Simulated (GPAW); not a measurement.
**Fe1 on Ru4 0001: moments or none**

Wanted: the moments of Fe1 on Ru4 0001 and the energy gained by spin polarisation.

Calculated with GPAW 26.7.0; PBE; plane waves with GPAW's PAW setups, scalar-relativistic.

### 1. Starting point

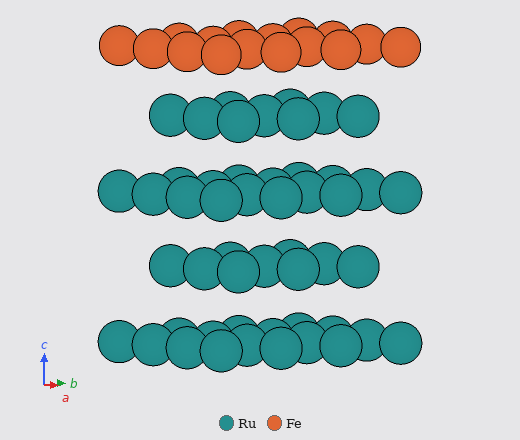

Start, viewed from the side, with the c axis up; ruthenium teal, iron orange. 3×3×1 cells are drawn. Some periodic images of atoms are drawn too.

The cell holds 5 atoms: 4 Ru and 1 Fe. Its edges and angles: a = 2.706 Å, b = 2.706 Å, c = 20.437 Å, α = 90.0°, β = 90.0°, γ = 120.0°. ideal sites on the substrate's mesh, layer spacings from atomic volumes, unrelaxed, 12 A of vacuum. Vacuum lies along c.

### 2. Run 1 (ferro +)

Parallel moments need no larger cell; this start tests for a ferromagnetic state only.

The input, order1.py:

```python
import json
import numpy as np
from ase import Atoms
from ase.parallel import paropen, parprint
from gpaw import GPAW

atoms = Atoms(['Ru', 'Ru', 'Ru', 'Ru', 'Fe'],
    cell=[[2.706, 0.0, 0.0],
         [-1.353, 2.343465, 0.0],
         [0.0, 0.0, 20.436602]],
    scaled_positions=[[0.0, 0.0, 0.293591],
         [0.333333, 0.666667, 0.398532],
         [0.0, 0.0, 0.503472],
         [0.333333, 0.666667, 0.608413],
         [0.0, 0.0, 0.706409]],
    pbc=True,
    magmoms=[0.0, 0.0, 0.0, 0.0, 2.6])
atoms.calc = GPAW(mode={'name': 'pw', 'ecut': 450},
    xc='PBE',
    kpts={'size': (18, 18, 1), 'gamma': True},
    occupations={'name': 'fermi-dirac', 'width': 0.05},
    convergence={'density': 1e-05, 'energy': 1e-05},
    maxiter=200,
    mixer={'name': 'pulay', 'beta': 0.03, 'nmaxold': 8, 'weight': 100},
    symmetry={'tolerance': 1e-4},
    txt='order1.txt')
e = atoms.get_potential_energy(force_consistent=True)
res = {'free_energy': e, 'energy_sigma0': atoms.get_potential_energy(), 'fermi_energy': atoms.calc.get_fermi_level()}
res['moments'] = atoms.get_magnetic_moments().tolist()
res['total'] = atoms.get_magnetic_moment()
parprint('site moments (muB):', np.round(res['moments'], 3))
parprint(f"total moment: {res['total']:.3f} muB")
parprint(f'free energy: {e:.6f} eV')
atoms.calc.write('order1.gpw')
with paropen('results.json', 'w') as f:
    json.dump(res, f)
```

On the command line:

```console
$ OMP_NUM_THREADS=1 mpirun -n 4 gpaw python order1.py > order1.log
```

Numbers of over 12 decimals in the logs are rounded to 6 here.

What it wrote:

```text
site moments (muB): [-0.006  0.035 -0.086 -0.148  2.473]
total moment: 2.326 muB
free energy: -44.495435 eV

--- order1.txt ---
Input parameters:
  mode=PW(ecut=450),
  convergence={'density': 1e-05, 'energy': 1e-05},
  kpts=MonkhorstPack(size=(18, 18, 1), gamma=True),
  maxiter=200,
  mixer=Pulay(name='pulay', nmaxold=8, beta=0.03, weight=100, sigma=0.015, g_ss=None),
  occupations=Occupations(name='fermi-dirac', width=0.05),
  symmetry=Symmetry(tolerance=0.0001),
  xc=XC(name='PBE')

Diagonalizing LCAO Hamiltonian
Converting LCAO to pw mode

       Fe

        Ru

       Ru

        Ru

       Ru

Atoms  # Å, Bohr magnetons
|   | symbol |         x |        y |         z |    initial magnetic moments |
|---|--------|-----------|----------|-----------|-----------------------------|
| 0 |     Ru |  0.000000 | 0.000000 |  6.000002 | ( 0.0000,  0.0000,  0.0000) |
| 1 |     Ru | -0.000001 | 1.562311 |  8.144640 | ( 0.0000,  0.0000,  0.0000) |
| 2 |     Ru |  0.000000 | 0.000000 | 10.289257 | ( 0.0000,  0.0000,  0.0000) |
| 3 |     Ru | -0.000001 | 1.562311 | 12.433894 | ( 0.0000,  0.0000,  0.0000) |
| 4 |     Fe |  0.000000 | 0.000000 | 14.436600 | ( 0.0000,  0.0000,  2.6000) |

Unit cell  # Å
| periodic |         x |        y |         z |   lengths |     angles |
|----------|-----------|----------|-----------|-----------|------------|
|      yes |  2.706000 | 0.000000 |  0.000000 |  2.706000 |  90.000000 |
|      yes | -1.353000 | 2.343465 |  0.000000 |  2.706000 |  90.000000 |
|      yes |  0.000000 | 0.000000 | 20.436602 | 20.436602 | 119.999997 |

Number of symmetries: 6

BZ-sampling:
  Number of BZ points: 324
  Number of IBZ points: 37

  Monkhorst-Pack size: [18, 18, 1]
  Monkhorst-Pack shift: [0.027778, 0.027778, 0.0]

K-points  # in reciprocal-cell coordinates
|     |                                coordinates |     weight |
|-----|--------------------------------------------|------------|
|   0 | ( -0.00000000,  -0.00000000,   0.00000000) | 0.00308642 |
|   1 | (  0.05555556,  -0.00000000,   0.00000000) | 0.01851852 |
|   2 | (  0.11111111,  -0.05555556,   0.00000000) | 0.01851852 |
|   3 | (  0.11111111,  -0.00000000,   0.00000000) | 0.01851852 |
|   4 | (  0.16666667,  -0.05555556,   0.00000000) | 0.03703704 |
|   5 | (  0.16666667,  -0.00000000,   0.00000000) | 0.01851852 |
|   6 | (  0.22222222,  -0.11111111,   0.00000000) | 0.01851852 |
|   7 | (  0.22222222,  -0.05555556,   0.00000000) | 0.03703704 |
|   8 | (  0.22222222,  -0.00000000,   0.00000000) | 0.01851852 |
|   9 | (  0.27777778,  -0.11111111,   0.00000000) | 0.03703704 |
| ... |                                            |            |
|  36 | (  0.50000000,   0.50000000,   0.00000000) | 0.00925926 |

Plane wave coefficients: 2838
Cutoff: 450.000000 eV

Spin-components: 2 (collinear spins)
Bands:           49
Projectors:      30
Spin-degeneracy: 1
Datatype:        complex128

Parallelization:
  kpt:    4
  domain: 1
  band:   1

Density:
  Valence electrons: 72.0
  Components: 2
  Grid points: [ 14  14 100]
  Charge: 0.0  # |e|

Potential:
  Grid points: [ 14  14 100]

species:
  Ru:
    name:    Ruthenium
    Z:       44.0
    valence: 16
    core:    28
    charge:  0.0  # [|e|]
    compensation charges:
      type: gauss
      rc: 0.39  # [Å]
      lmax: 2
    cutoffs:
      filter: 2.16  # [Å]
      core: 1.30  # [Å]
    projectors
    | kind |    occ | energy [eV] | rcut [Å] |
    |------|--------|-------------|----------|
    |   4s |  2.000 |     -76.316 |    1.281 |
    |   5s |  1.000 |      -4.236 |    1.281 |
    |   4p |  6.000 |     -46.423 |    1.286 |
    |   5p |  0.000 |      -0.913 |    1.286 |
    |   4d |  7.000 |      -5.203 |    1.254 |
    |    d |        |      22.008 |    1.254 |

    Using partial waves for Ru as LCAO basis

  Fe:
    name:    Iron
    Z:       26.0
    valence: 8
    core:    18
    charge:  0.0  # [|e|]
    compensation charges:
      type: gauss
      rc: 0.33  # [Å]
      lmax: 2
    cutoffs:
      filter: 2.06  # [Å]
      core: 2.67  # [Å]
    projectors
    | kind |    occ | energy [eV] | rcut [Å] |
    |------|--------|-------------|----------|
    |   4s |  2.000 |      -5.291 |    1.164 |
    |   4p |  0.000 |      -1.326 |    1.058 |
    |   3d |  6.000 |      -7.505 |    1.058 |
    |    s |        |      21.920 |    1.164 |
    |    p |        |      25.885 |    1.058 |
    |    d |        |      19.706 |    1.058 |

    Using partial waves for Fe as LCAO basis

Reference energy: -527599.954532  # eV

eigensolver:
  PPCG
  Converge bands: occupied
  niter=2

density mixing:
  Pulay-Mixer
  Linear mixing parameters: 0.03
  Old densities: 8
  Fourier metric: weight=100, sigma=0.015

occupation numbers:
  Fermi-Dirac:
    width: 0.0500  # eV

poisson solver:
  ecut: 3600.000000  # eV

xc functional:
  name: PBE with 2 nearest neighbor stencil

convergence criteria:
- Maximum integral of absolute [dens]ity change: 1e-05 electrons / valence electron
- Maximum [total energy] change in last 3 cyles: 1e-05 eV / valence electron
- Maximum integral of absolute [eigenst]ate change: 4e-08 eV^2 / valence electron
maximum number of iterations: 200

SCF iterations
|iter     |      energy | eigst |  dens |  magmom |
|---------|-------------|-------|-------|---------|
|iter:   1|       0s |  -51.717404 | +0.25 |       |  +2.6038|
|iter:   2|       2s |  -65.614704 | -1.00 | -0.79 |  +2.5468|
|iter:   3|       5s |  -47.691058 | -1.26 | -0.65 |  +2.5336|
|iter:   4|       8s |  -46.843890 | -2.41 | -0.99 |  +2.5095|
|iter:   5|      11s |  -46.127753 | -2.32 | -1.09 |  +2.4833|
|iter:   6|      13s |  -44.793806 | -1.40 | -1.17 |  +2.4158|
|iter:   7|      16s |  -44.513025 | -1.80 | -1.42 |  +2.3706|
|iter:   8|      19s |  -44.472298 | -2.58 | -1.62 |  +2.3576|
|iter:   9|      22s |  -44.491308 | -2.99 | -1.74 |  +2.3306|
|iter:  10|      24s |  -44.449682 | -3.85 | -1.68 |  +2.3340|
[... 28 iterations left out ...]
|iter:  39|     100s |  -44.471321c| -7.82c| -4.31 |  +2.3256|
|iter:  40|     101s |  -44.471320c| -7.63c| -4.48 |  +2.3256|
|iter:  41|     103s |  -44.471320c| -8.09c| -4.65 |  +2.3257|
|iter:  42|     104s |  -44.471321c| -7.98c| -4.67 |  +2.3256|
|iter:  43|     106s |  -44.471321c| -8.30c| -4.76 |  +2.3256|
|iter:  44|     107s |  -44.471322c| -8.71c| -4.84 |  +2.3256|
|iter:  45|     108s |  -44.471321c| -8.43c| -4.88 |  +2.3256|
|iter:  46|     110s |  -44.471321c| -8.77c| -4.95 |  +2.3257|
|iter:  47|     111s |  -44.471319c| -8.37c| -4.97 |  +2.3260|
|iter:  48|     112s |  -44.471319c| -8.86c| -5.17c|  +2.3260|

Converged in 48 steps
Energy contributions relative to reference atoms: (reference = -527599.954532)

Energy contributions:
  Kinetic:          -8.667109
  Coulomb:          -5.507978
  Zero:             -0.653553
  External:          0.000000
  Xc:              -29.618563
  Entropy:          -0.048232
  Spinorbit:         0.000000
  ----------------------------
  Free energy:     -44.495435
  Extrapolated:    -44.471319

dipole moment: (-19.167291, -18.377857, 0.046979)  # |e|*Ang

Total magnetic moment: (0.000000, 0.000000, 2.325984)

Local magnetic moments
|        x |        y |         z |
|----------|----------|-----------|
| 0.000000 | 0.000000 | -0.006002 |  # Ru   0
| 0.000000 | 0.000000 |  0.035149 |  # Ru   1
| 0.000000 | 0.000000 | -0.086168 |  # Ru   2
| 0.000000 | 0.000000 | -0.148339 |  # Ru   3
| 0.000000 | 0.000000 |  2.473190 |  # Fe   4

Fermi level: 4.280
Eigenvalues  # (at kpt = [-0.000, -0.000, 0.000])
| band index |      eig [eV] | occ [0-1] |      eig [eV] | occ [0-1] |
|------------|---------------|-----------|---------------|-----------|
|          0 |       -68.922 |     1.000 |       -68.908 |     1.000 |
|        ... |               |           |               |           |
|         30 |         2.138 |     1.000 |         2.314 |     1.000 |
|         31 |         2.138 |     1.000 |         2.867 |     1.000 |
|         32 |         2.363 |     1.000 |         3.234 |     1.000 |
|         33 |         2.363 |     1.000 |         3.234 |     1.000 |
|         34 |         2.908 |     1.000 |         3.929 |     0.999 |
|         35 |         2.910 |     1.000 |         3.929 |     0.999 |
|         36 |         2.910 |     1.000 |         4.175 |     0.892 |
|         37 |         3.596 |     1.000 |         4.599 |     0.002 |
|         38 |         3.596 |     1.000 |         4.630 |     0.001 |
|         39 |         4.472 |     0.021 |         4.630 |     0.001 |
|         40 |         4.523 |     0.008 |         5.187 |     0.000 |
|         41 |         4.523 |     0.008 |         5.187 |     0.000 |
|         42 |         5.205 |     0.000 |         5.409 |     0.000 |
|         43 |         5.205 |     0.000 |         5.411 |     0.000 |
|         44 |         5.334 |     0.000 |         5.411 |     0.000 |
|         45 |         5.420 |     0.000 |         5.790 |     0.000 |
|        ... |               |           |               |           |
|         48 |         9.521 |     0.000 |         9.611 |     0.000 |

No gap
No difference between direct/indirect transitions
```

Elapsed: 2 min, on 4 MPI ranks of Intel Xeon at 2.60GHz (Ice Lake), shared host; peak memory 1 GiB; 8.2 min of CPU time.

Spin moment in the augmentation sphere by atom:

| atom | spin moment in the augmentation sphere (μB) |
| --- | --- |
| Ru1 | -0.01 |
| Ru2 | 0.04 |
| Ru3 | -0.09 |
| Ru4 | -0.15 |
| Fe5 | 2.47 |

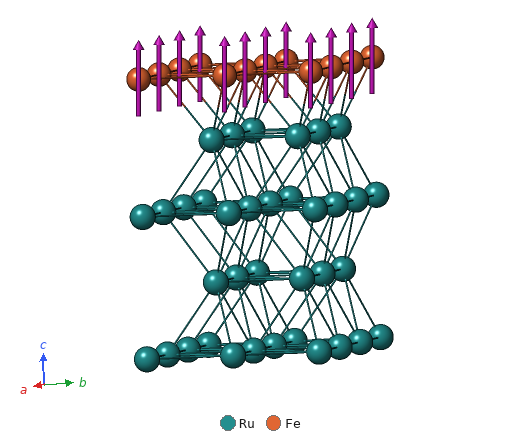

Spin moment in the augmentation sphere as arrows, the longest 2.47 μB. Up and down stand for the sign. Arrows give size and sign along the axis of quantisation, drawn up and down the page. 3×2×1 cells are drawn. Some periodic images of atoms are drawn too.

Read from the output:

| Item | Value |
| --- | --- |
| magnetization | 2.326 μB |
| final state | ferromagnetic |

After 48 cycles the largest moment stands at 2.47 μB.

### 3. Start 2: no spin polarisation

This run holds no moments, which gives a state to set the others against.

nospin.py is the script of step 2 with these lines changed:

```diff
@@ -15,4 +15,3 @@
          [0.0, 0.0, 0.706409]],
-    pbc=True,
-    magmoms=[0.0, 0.0, 0.0, 0.0, 2.6])
+    pbc=True)
 atoms.calc = GPAW(mode={'name': 'pw', 'ecut': 450},
@@ -25,11 +24,7 @@
     symmetry={'tolerance': 1e-4},
-    txt='order1.txt')
+    txt='nospin.txt')
 e = atoms.get_potential_energy(force_consistent=True)
 res = {'free_energy': e, 'energy_sigma0': atoms.get_potential_energy(), 'fermi_energy': atoms.calc.get_fermi_level()}
-res['moments'] = atoms.get_magnetic_moments().tolist()
-res['total'] = atoms.get_magnetic_moment()
-parprint('site moments (muB):', np.round(res['moments'], 3))
-parprint(f"total moment: {res['total']:.3f} muB")
 parprint(f'free energy: {e:.6f} eV')
-atoms.calc.write('order1.gpw')
+atoms.calc.write('nospin.gpw')
 with paropen('results.json', 'w') as f:
```

On the command line:

```console
$ OMP_NUM_THREADS=1 mpirun -n 4 gpaw python nospin.py > nospin.log
```

What it wrote:

```text
free energy: -44.159887 eV

--- nospin.txt ---
Input parameters:
  mode=PW(ecut=450),
  convergence={'density': 1e-05, 'energy': 1e-05},
  kpts=MonkhorstPack(size=(18, 18, 1), gamma=True),
  maxiter=200,
  mixer=Pulay(name='pulay', nmaxold=8, beta=0.03, weight=100, sigma=0.015, g_ss=None),
  occupations=Occupations(name='fermi-dirac', width=0.05),
  symmetry=Symmetry(tolerance=0.0001),
  xc=XC(name='PBE')

Diagonalizing LCAO Hamiltonian
Converting LCAO to pw mode

       Fe

        Ru

       Ru

        Ru

       Ru

Atoms  # Å, Bohr magnetons
|   | symbol |         x |        y |         z |    initial magnetic moments |
|---|--------|-----------|----------|-----------|-----------------------------|
| 0 |     Ru |  0.000000 | 0.000000 |  6.000002 | ( 0.0000,  0.0000,  0.0000) |
| 1 |     Ru | -0.000001 | 1.562311 |  8.144640 | ( 0.0000,  0.0000,  0.0000) |
| 2 |     Ru |  0.000000 | 0.000000 | 10.289257 | ( 0.0000,  0.0000,  0.0000) |
| 3 |     Ru | -0.000001 | 1.562311 | 12.433894 | ( 0.0000,  0.0000,  0.0000) |
| 4 |     Fe |  0.000000 | 0.000000 | 14.436600 | ( 0.0000,  0.0000,  0.0000) |

Unit cell  # Å
| periodic |         x |        y |         z |   lengths |     angles |
|----------|-----------|----------|-----------|-----------|------------|
|      yes |  2.706000 | 0.000000 |  0.000000 |  2.706000 |  90.000000 |
|      yes | -1.353000 | 2.343465 |  0.000000 |  2.706000 |  90.000000 |
|      yes |  0.000000 | 0.000000 | 20.436602 | 20.436602 | 119.999997 |

Number of symmetries: 6

BZ-sampling:
  Number of BZ points: 324
  Number of IBZ points: 37

  Monkhorst-Pack size: [18, 18, 1]
  Monkhorst-Pack shift: [0.027778, 0.027778, 0.0]

Plane wave coefficients: 2838
Cutoff: 450.000000 eV

Spin-components: 1 (collinear spins)
Bands:           48
Projectors:      30
Spin-degeneracy: 2
Datatype:        complex128

Parallelization:
  kpt:    4
  domain: 1
  band:   1

Density:
  Valence electrons: 72.0
  Components: 1
  Grid points: [ 14  14 100]
  Charge: 0.0  # |e|

Potential:
  Grid points: [ 14  14 100]

[... setups left out ...]
Reference energy: -527599.954532  # eV

eigensolver:
  PPCG
  Converge bands: occupied
  niter=2

density mixing:
  Pulay-Mixer
  Linear mixing parameters: 0.03
  Old densities: 8
  Fourier metric: weight=100, sigma=0.015

occupation numbers:
  Fermi-Dirac:
    width: 0.0500  # eV

poisson solver:
  ecut: 3600.000000  # eV

xc functional:
  name: PBE with 2 nearest neighbor stencil

convergence criteria:
- Maximum integral of absolute [dens]ity change: 1e-05 electrons / valence electron
- Maximum [total energy] change in last 3 cyles: 1e-05 eV / valence electron
- Maximum integral of absolute [eigenst]ate change: 4e-08 eV^2 / valence electron
maximum number of iterations: 200

SCF iterations
|iter     |      energy | eigst |  dens |
|---------|-------------|-------|-------|
|iter:   1|       0s |  -53.010129 | +0.24 |       |
|iter:   2|       1s |  -70.987710 | -0.89 | -0.86 |
|iter:   3|       3s |  -47.597401 | -1.14 | -0.66 |
|iter:   4|       4s |  -46.544649 | -1.89 | -1.01 |
|iter:   5|       5s |  -47.435419 | -1.81 | -1.14 |
|iter:   6|       7s |  -45.700659 | -1.93 | -1.00 |
|iter:   7|       8s |  -45.641874 | -0.87 | -1.16 |
|iter:   8|       9s |  -44.293694 | -1.98 | -1.22 |
|iter:   9|      11s |  -44.171644 | -2.75 | -1.66 |
|iter:  10|      12s |  -44.156313 | -3.57 | -1.88 |
[... 15 iterations left out ...]
|iter:  26|      34s |  -44.130568c| -7.33 | -4.08 |
|iter:  27|      35s |  -44.130570c| -7.44c| -4.15 |
|iter:  28|      36s |  -44.130574c| -7.62c| -4.24 |
|iter:  29|      38s |  -44.130573c| -7.97c| -4.43 |
|iter:  30|      38s |  -44.130572c| -7.51c| -4.53 |
|iter:  31|      39s |  -44.130572c| -7.91c| -4.61 |
|iter:  32|      40s |  -44.130572c| -7.81c| -4.66 |
|iter:  33|      40s |  -44.130573c| -7.79c| -4.75 |
|iter:  34|      41s |  -44.130572c| -8.14c| -4.95 |
|iter:  35|      42s |  -44.130572c| -8.28c| -5.06c|

Converged in 35 steps
Energy contributions relative to reference atoms: (reference = -527599.954532)

Energy contributions:
  Kinetic:         -20.096182
  Coulomb:           3.664810
  Zero:             -0.622498
  External:          0.000000
  Xc:              -27.047387
  Entropy:          -0.058630
  Spinorbit:         0.000000
  ----------------------------
  Free energy:     -44.159887
  Extrapolated:    -44.130572

dipole moment: (-19.189116, -18.388641, 0.022938)  # |e|*Ang

Fermi level: 4.201
Eigenvalues  # (at kpt = [-0.000, -0.000, 0.000])
| band index |      eig [eV] | occ [0-2] |
|------------|---------------|-----------|
|          0 |       -68.970 |     2.000 |
|        ... |               |           |
|         31 |         2.668 |     2.000 |
|         32 |         2.905 |     2.000 |
|         33 |         2.905 |     2.000 |
|         34 |         3.170 |     2.000 |
|         35 |         3.425 |     2.000 |
|         36 |         3.425 |     2.000 |
|         37 |         4.027 |     1.939 |
|         38 |         4.027 |     1.939 |
|         39 |         4.535 |     0.003 |
|         40 |         4.638 |     0.000 |
|         41 |         4.638 |     0.000 |
|         42 |         5.146 |     0.000 |
|         43 |         5.146 |     0.000 |
|         44 |         5.334 |     0.000 |
|         45 |         5.334 |     0.000 |
|         46 |         5.346 |     0.000 |
|         47 |         8.738 |     0.000 |

No gap
No difference between direct/indirect transitions
```

Run time: 48 s. Hardware: 4 MPI ranks; peak memory 0.88 GiB.

Numbers from this step:

```yaml
final_state: non-magnetic (no spin polarisation)
```

It lies 336 meV a seeded atom over the first start.

### 4. Energies of the orders

These are free energies at a smearing of 0.05 eV, so its entropy term is in the differences. They are divided by the number of seeded atoms, so that cells of unlike size compare.

Orders:

| start | final state | typed order kept | energy over the lowest (meV a seeded atom) | largest site moment (μB) | net moment (μB a primitive cell) | mesh matched | CPU time (s) |
| --- | --- | --- | --- | --- | --- | --- | --- |
| ferro + | ferromagnetic | yes | 0 | 2.473 | 2.326 | yes | 490 |
| no spin polarisation | non-magnetic | - | 335.5 | 0 | 0 | yes | 192.1 |

### 5. Outcome

- lower run: with moments
- largest site moment: 2.47 μB
- energy gained by spin polarisation: 336 meV a seeded atom

**Reading.** The crystal holds moments, up to 2.47 μB, and gains 336 meV a seeded atom by them. No antiferromagnetic order was tried, so the session says nothing on how the moments order.

[Logs and program files are shortened in this print: banners, set-up blocks, solver, clock and traceback lines can be left out without a mark of their own.]

[Logs are printed without paths, hosts, clocks, repeated set-up lines and the standing remarks that a program may print on its own settings, such as how far it seeks lower states.]

[Hosts, paths, dates, database ids (printed as entryN), source tags and the programs' standing remarks are cut or masked in the printed files.]

[Where a cell is said to come from a database of computed structures, the database is the Materials Project.]
